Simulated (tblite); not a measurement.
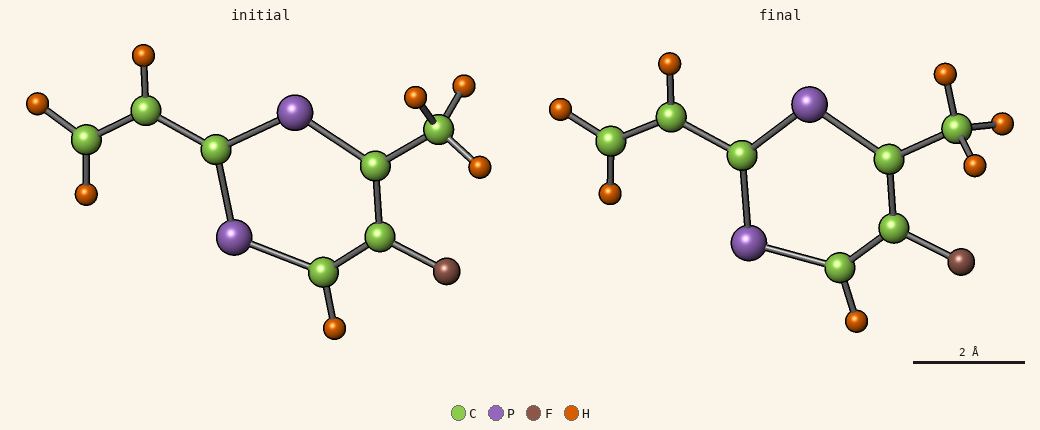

The structure of C₇H₇FP₂ before (left) and after (right) a relaxation, at one scale.

A ball-and-stick model, seen at a tilt.

The calculation used GFN2-xTB geometry optimisation, gas phase (tblite). 

**What changed between the two?**

After 82 geometry steps the energy has fallen by 91.1 kJ/mol. An H atom moves most after the best rigid fit: 0.76 Å. Largest moves by element: H 0.76 Å, F 0.22 Å, P 0.22 Å, C 0.20 Å. Among the contacts that change: P–P 2.847 → 3.166 Å, C–H 1.131 → 1.088 Å, C–P 1.721 → 1.752 Å, C–C 1.484 → 1.502 Å. Among the angles between lasting bonds that change: P–C–P 110.1° → 129.3°, C–P–C 117.4° → 103.0°, C–P–C 118.8° → 105.4°. Among other motions, torsion angles change about C–C by about 40°.

Cost: the GFN2-xTB geometry optimisation behind this (17 atoms in its input) took 0.72 s of wall time on one thread of Arm Neoverse V1, with a peak memory of 0.18 GiB. The host was shared, so the time is rough.
